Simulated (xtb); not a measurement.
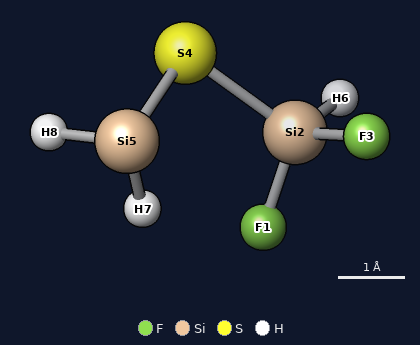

*The structure as given in the input (ball-and-stick view, seen at a tilt; atoms are numbered from 1 in the order of the input).*

# Si$_{2}$H$_{3}$SF$_{2}$: frequency calculation

System: Si$_{2}$H$_{3}$SF$_{2}$, multiplicity 2.
Method: GFN-FF (xtb 6.7.1 later snapshot).

The geometry was optimised with GFN-FF.

## What the program printed
```
* xtb version 6.7.1
   ID    Z sym.   atoms
    1    9 F      1, 3
    2   14 Si     2, 5
    3   16 S      4
    4    1 H      6-8

           -------------------------------------------------
          |                Calculation Setup                |
           -------------------------------------------------

          program call               : xtb start.xyz --uhf 1 --hess --input xtb.inp --gff
          coordinate file            : start.xyz
          omp threads                :                     1

          ==================== Thresholds ====================
          CN  :   150.00000
          rep :   500.00000
          disp:  2500.00000
          HB1 :   250.00000
          HB2 :   450.00000

          Pauling EN used:
          Z : 1  EN :  2.20
          Z : 9  EN :  3.98
          Z :14  EN :  1.90
          Z :16  EN :  2.58
          electric field strengths (au): 0.000

           -------------------------------------------------
          |           Force Field Initialization            |
           -------------------------------------------------

          distances ...
          ----------------------------------------
          generating topology and atomic info file ...
          pair mat ...
          computing topology distances matrix with Floyd-Warshall algo ...
          making topology EEQ charges ...
          #fragments for EEQ constrain: 1
          ----------------------------------------
          generating topology and atomic info file ...
          pair mat ...
          computing topology distances matrix with Floyd-Warshall algo ...
          making topology EEQ charges ...
          #fragments for EEQ constrain: 1
          rings ...
          # BATM   22
          # H in HB   3

  atom   neighbors  erfCN metchar sp-hybrid imet pi  qest     coordinates
    1  F       1    0.98   0.00         0    0    0  -0.307   -0.604051    3.177858   -0.682928
    2  Si      4    3.50   0.03         3    0    0   0.445   -0.273746    1.515371    1.811038
    3  F       1    0.98   0.00         0    0    0  -0.307    2.413709    1.979923    3.102042
    4  S       2    1.91   0.00         3    0    0  -0.072   -0.926438   -2.415051    0.975628
    5  Si      3    2.79   0.07         3    0    0   0.120    1.574558   -2.720336   -2.181292
    6  H       1    0.96   0.01         0    0    0   0.024   -2.136033    2.502942    3.595431
    7  H       1    0.96   0.01         0    0    0   0.048    0.523190   -0.361524   -3.060997
    8  H       1    0.97   0.01         0    0    0   0.048   -0.571226   -3.679164   -3.558921

          #atoms :   8
          #bonds :   7
          #angl  :   10
          #tors  :   5
          #nmol  :   1
          #optfrag :   1
           -------------------------------------------------
          |                   G F N - F F                   |
          |          A general generic force-field          |
          |                  Version 1.0.3                  |
           -------------------------------------------------
          Number of HB bonds (bound hydrogen)     14
          Number of HB bonds (unbound hydrogen)   4
          Number of XB bonds                      0

 E+G (total)                   0 d,  0 h,  0 min,  0.000 sec
 distance/D3 list               ...        0 min,  0.000 sec (  1.153%)
 non bonded repulsion           ...        0 min,  0.000 sec (  5.528%)
 dCN                            ...        0 min,  0.000 sec (  3.706%)
 EEQ energy and q               ...        0 min,  0.000 sec ( 17.297%)
 D3                             ...        0 min,  0.000 sec (  9.880%)
 EEQ gradient                   ...        0 min,  0.000 sec (  2.827%)
 bonds                          ...        0 min,  0.000 sec (  8.786%)
 bend and torsion               ...        0 min,  0.000 sec ( 10.741%)
 bonded ATM                     ...        0 min,  0.000 sec (  3.156%)
 HB/XB (incl list setup)        ...        0 min,  0.000 sec ( 26.349%)

         :::::::::::::::::::::::::::::::::::::::::::::::::::::
         ::                     SUMMARY                     ::
         :::::::::::::::::::::::::::::::::::::::::::::::::::::
         :: total energy              -0.685480238937 Eh    ::
         :: gradient norm              0.000077015254 Eh/a0 ::
         ::.................................................::
         :: bond energy               -0.668737537621 Eh    ::
         :: angle energy               0.011192525723 Eh    ::
         :: torsion energy             0.000063101400 Eh    ::
         :: repulsion energy           0.043018936548 Eh    ::
         :: electrostat energy        -0.066213167131 Eh    ::
         :: dispersion energy         -0.004569450818 Eh    ::
         :: HB energy                  0.000000000000 Eh    ::
         :: XB energy                  0.000000000000 Eh    ::
         :: bonded atm energy         -0.000234647037 Eh    ::
         :: external energy            0.000000000000 Eh    ::
         :: add. restraining           0.000000000000 Eh    ::
         :: total charge               0.000000000000 e     ::
         :::::::::::::::::::::::::::::::::::::::::::::::::::::

           -------------------------------------------------
          |                Numerical Hessian                |
           -------------------------------------------------
step length          :   0.00500
SCC accuracy         :   0.30000
Hessian scale factor :   1.00000
frozen atoms in %    :   0.00000    0
RMS gradient         :   0.00008
estimated CPU  time      0.00 min

writing file <hessian>, containing the non-mass-weighted Hessian matrix in atomic units (Eₕ/Bohr²).

 projected vibrational frequencies (cm⁻¹)
eigval :       -0.00    -0.00    -0.00    -0.00     0.00     0.00
eigval :       19.24    44.78    81.20   156.73   175.53   232.77
eigval :      417.93   460.87   520.31   554.43   566.30   623.31
eigval :      702.59   803.60   931.21  2130.37  2142.24  2178.99
           -------------------------------------------------
          |                Property Printout                |
           -------------------------------------------------

molecular dipole:
                 x           y           z       tot (Debye)
 q only:       -0.442      -1.180      -0.505       3.450
           -------------------------------------------------
          |               Frequency Printout                |
           -------------------------------------------------
 projected vibrational frequencies (cm⁻¹)
eigval :       -0.00    -0.00    -0.00    -0.00     0.00     0.00
eigval :       19.24    44.78    81.20   156.73   175.53   232.77
eigval :      417.93   460.87   520.31   554.43   566.30   623.31
eigval :      702.59   803.60   931.21  2130.37  2142.24  2178.99
 reduced masses (amu)
    1:     11.96    2:     12.44    3:     15.87    4:     13.51    5:     16.95    6:     12.32
    7:      8.52    8:      2.05    9:      1.98   10:     19.75   11:     12.87   12:     15.65
   13:      4.10   14:      4.58   15:      1.07   16:      1.29   17:      1.34   18:      1.10
   19:      1.04   20:     15.66   21:     13.58   22:      1.05   23:      1.04   24:      1.05
 IR intensities (km·mol⁻¹)
    1:      1.07    2:      0.18    3:      0.03    4:      0.61    5:      0.68    6:      0.81
    7:      2.57    8:      0.46    9:      3.63   10:      1.61   11:      5.43   12:      5.79
   13:      1.31   14:      2.08   15:      0.05   16:      0.92   17:      0.13   18:      0.02
   19:      0.63   20:      0.74   21:      0.04   22:     56.26   23:      6.67   24:     23.66
 Raman intensities (Ä⁴*amu⁻¹)
    1:      0.00    2:      0.00    3:      0.00    4:      0.00    5:      0.00    6:      0.00
    7:      0.00    8:      0.00    9:      0.00   10:      0.00   11:      0.00   12:      0.00
   13:      0.00   14:      0.00   15:      0.00   16:      0.00   17:      0.00   18:      0.00
Molecule has no symmetry elements
It seems to be the C1 point group
   19:      0.00   20:      0.00   21:      0.00   22:      0.00   23:      0.00   24:      0.00
 output can be read by thermo (or use thermo option).
 writing <g98.out> molden fake output.
 recommended (thermochemical) frequency scaling factor: 1.0
           -------------------------------------------------
          |             Thermodynamic Functions             |
           -------------------------------------------------

c1  symmetry found (for desy threshold:  0.10E+00) used in thermo

          ...................................................
          :                      SETUP                      :
          :.................................................:
          :  # frequencies                          18      :
          :  # imaginary freq.                       0      :
          :  linear?                             false      :
          :  only rotor calc.                    false      :
          :  symmetry                               c1      :
          :  rotational number                       1      :
          :  scaling factor                  1.0300000      :
          :  rotor cutoff                   50.0000000 cm⁻¹ :
          :  imag. cutoff                  -20.0000000 cm⁻¹ :
          :.................................................:

    mode    ω/cm⁻¹     T·S(HO)/kcal·mol⁻¹    T·S(FR)/kcal·mol⁻¹   T·S(vib)
   ------------------------------------------------------------------------
       1     19.81   -14.79379 (  2.41%)    -9.09816 ( 97.59%)    -9.23525
       2     46.12   -12.27570 ( 41.99%)    -7.84176 ( 58.01%)    -9.70369
       3     83.64   -10.50202 ( 88.67%)    -6.95557 ( 11.33%)   -10.10033
       4    161.44    -8.54391 ( 99.09%)    -5.97598 (  0.91%)    -8.52050
       5    180.79    -8.20710 ( 99.42%)    -5.80726 (  0.58%)    -8.19315
       6    239.75    -7.36863 ( 99.81%)    -5.38674 (  0.19%)    -7.36488
   ------------------------------------------------------------------------

   temp. (K)  partition function   enthalpy   heat capacity  entropy
                                   cal/mol     cal/K/mol   cal/K/mol   J/K/mol
 298.15  VIB  0.133E+04             3546.033     18.613     23.174
         ROT  0.292E+06              888.727      2.981     27.989
         INT  0.389E+09             4434.761     21.593     51.163
         TR   0.450E+26             1481.212      4.968     40.483
         TOT                        5915.9731    26.5615    91.6460   383.4467

   temp. (K)  partition function   enthalpy   heat capacity  entropy
                                   cal/mol     cal/K/mol   cal/K/mol   J/K/mol
 400.00  VIB  0.933E+04             5788.899     21.862     29.132
         ROT  0.454E+06             1192.323      2.981     28.865
         INT  0.423E+10             6981.222     24.842     57.997
         TR   0.699E+26             1987.204      4.968     41.943
         TOT                        8968.4258    29.8104    99.9399   418.1487

   temp. (K)  partition function   enthalpy   heat capacity  entropy
                                   cal/mol     cal/K/mol   cal/K/mol   J/K/mol
 600.00  VIB  0.261E+06            10910.886     25.648     38.787
         ROT  0.834E+06             1788.484      2.981     30.073
         INT  0.217E+12            12699.370     28.628     68.860
         TR   0.128E+27             2980.806      4.968     43.957
         TOT                       15680.1763    33.5964   112.8175   472.0286

   temp. (K)  partition function   enthalpy   heat capacity  entropy
                                   cal/mol     cal/K/mol   cal/K/mol   J/K/mol
 800.00  VIB  0.438E+07            16623.943     27.976     46.507
         ROT  0.128E+07             2384.645      2.981     30.931
         INT  0.562E+13            19008.589     30.957     77.438
         TR   0.198E+27             3974.409      4.968     45.386
         TOT                       22982.9971    35.9246   122.8245   513.8976

   temp. (K)  partition function   enthalpy   heat capacity  entropy
                                   cal/mol     cal/K/mol   cal/K/mol   J/K/mol
1000.00  VIB  0.504E+08            22720.843     29.545     52.930
         ROT  0.179E+07             2980.806      2.981     31.596
         INT  0.905E+14            25701.650     32.526     84.525
         TR   0.276E+27             4968.011      4.968     46.495
         TOT                       30669.6602    37.4935   131.0205   548.1896

   temp. (K)  partition function   enthalpy   heat capacity  entropy
                                   cal/mol     cal/K/mol   cal/K/mol   J/K/mol
1500.00  VIB  0.729E+10            38941.086     31.680     65.375
         ROT  0.329E+07             4471.210      2.981     32.804
         INT  0.240E+17            43412.295     34.661     98.179
         TR   0.507E+27             7452.016      4.968     48.509
         TOT                       50864.3114    39.6290   146.6886   613.7451

       T/K    H(0)-H(T)+PV         H(T)/Eh          T*S/Eh         G(T)/Eh
   ------------------------------------------------------------------------
    298.15    0.942770E-02    0.393279E-01    0.435439E-01   -0.421605E-02
    400.00    0.142921E-01    0.441923E-01    0.637058E-01   -0.195135E-01
    600.00    0.249880E-01    0.548881E-01    0.107872E+00   -0.529836E-01
    800.00    0.366257E-01    0.665259E-01    0.156587E+00   -0.900607E-01
   1000.00    0.488752E-01    0.787754E-01    0.208794E+00   -0.130019E+00
   1500.00    0.810574E-01    0.110958E+00    0.350645E+00   -0.239687E+00 (used)
   ------------------------------------------------------------------------

         :::::::::::::::::::::::::::::::::::::::::::::::::::::
         ::                  THERMODYNAMIC                  ::
         :::::::::::::::::::::::::::::::::::::::::::::::::::::
         :: total free energy          -0.925167346761 Eh   ::
         ::.................................................::
         :: total energy               -0.685480238937 Eh   ::
         :: zero point energy           0.029900197517 Eh   ::
         :: G(RRHO) w/o ZPVE           -0.269587305341 Eh   ::
         :: G(RRHO) contrib.           -0.239687107824 Eh   ::
         :::::::::::::::::::::::::::::::::::::::::::::::::::::

           -------------------------------------------------
          | TOTAL ENERGY               -0.685480238937 Eh   |
          | TOTAL ENTHALPY             -0.574522601619 Eh   |
          | TOTAL FREE ENERGY          -0.925167346761 Eh   |
          | GRADIENT NORM               0.000077015254 Eh/α |
           -------------------------------------------------
########################################################################
[WARNING] Runtime exception occurred
-1- gfnff_setup: Could not read topology file.
########################################################################

------------------------------------------------------------------------
------------------------------------------------------------------------
 total:
 *  cpu-time:     0 d,  0 h,  0 min,  0.006 sec
 * ratio c/w:     1.000 speedup
 SCF:
 *  cpu-time:     0 d,  0 h,  0 min,  0.000 sec
 * ratio c/w:     0.998 speedup
 analytical hessian:
 *  cpu-time:     0 d,  0 h,  0 min,  0.003 sec
 * ratio c/w:     1.001 speedup
```

## File vibspectrum
```
$vibrational spectrum
#  mode     symmetry     wave number   IR intensity    selection rules
#                         cm**(-1)      (km*mol⁻¹)        IR
     1                      -0.00         0.00000          -
     2                      -0.00         0.00000          -
     3                      -0.00         0.00000          -
     4                      -0.00         0.00000          -
     5                       0.00         0.00000          -
     6                       0.00         0.00000          -
     7        a             19.24         2.57006         YES
     8        a             44.78         0.46221         YES
     9        a             81.20         3.62707         YES
    10        a            156.73         1.60700         YES
    11        a            175.53         5.42523         YES
    12        a            232.77         5.78742         YES
    13        a            417.93         1.30616         YES
    14        a            460.87         2.08027         YES
    15        a            520.31         0.05397         YES
    16        a            554.43         0.91815         YES
    17        a            566.30         0.12938         YES
    18        a            623.31         0.02400         YES
    19        a            702.59         0.62615         YES
    20        a            803.60         0.73950         YES
    21        a            931.21         0.03830         YES
    22        a           2130.37        56.26113         YES
    23        a           2142.24         6.67138         YES
    24        a           2178.99        23.66003         YES
$end
```

## Standard error
```
normal termination of xtb
```

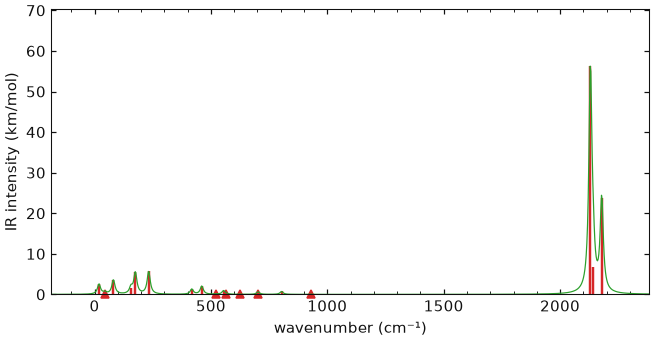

*Harmonic infrared spectrum, unscaled: sticks (degenerate modes added up, dark ones marked on the axis) with a Lorentzian envelope of 16 cm⁻¹ full width, scaled to the tallest stick.*

18 modes from 19 to 2179 cm⁻¹, none imaginary. The strongest line is at 2130 cm⁻¹ (56 km/mol).

This output came from the following input.

## The input (start.xyz)
```
8
F2H3SSi2
F     -0.31965     1.68165    -0.36139
Si    -0.14486     0.80190     0.95836
F      1.27728     1.04773     1.64153
S     -0.49025    -1.27799     0.51628
Si     0.83322    -1.43954    -1.15429
H     -1.13034     1.32450     1.90262
H      0.27686    -0.19131    -1.61981
H     -0.30228    -1.94693    -1.88330
```

## File xtb.inp
```
$thermo
   temp=298.15,400.0,600.0,800.0,1000.0,1500.0
$end
```

Command:
```bash
xtb start.xyz --uhf 1 --hess --input xtb.inp --gff > out.txt 2> xtb.err
```

## Results in brief

| quantity | value |
| --- | --- |
| outcome | converged |
| total energy | −0.685480 hartree |
| dispersion energy | −0.004569 hartree |
| zero-point energy | 0.029900 hartree |
| dipole moment | 3.45 D |
| wavenumbers, lowest and highest | 19 and 2179 cm⁻¹ |
| hardware | 1 thread of Arm Neoverse V1, 24 GiB of memory available, shared host |
| peak memory | 0.078 GiB |
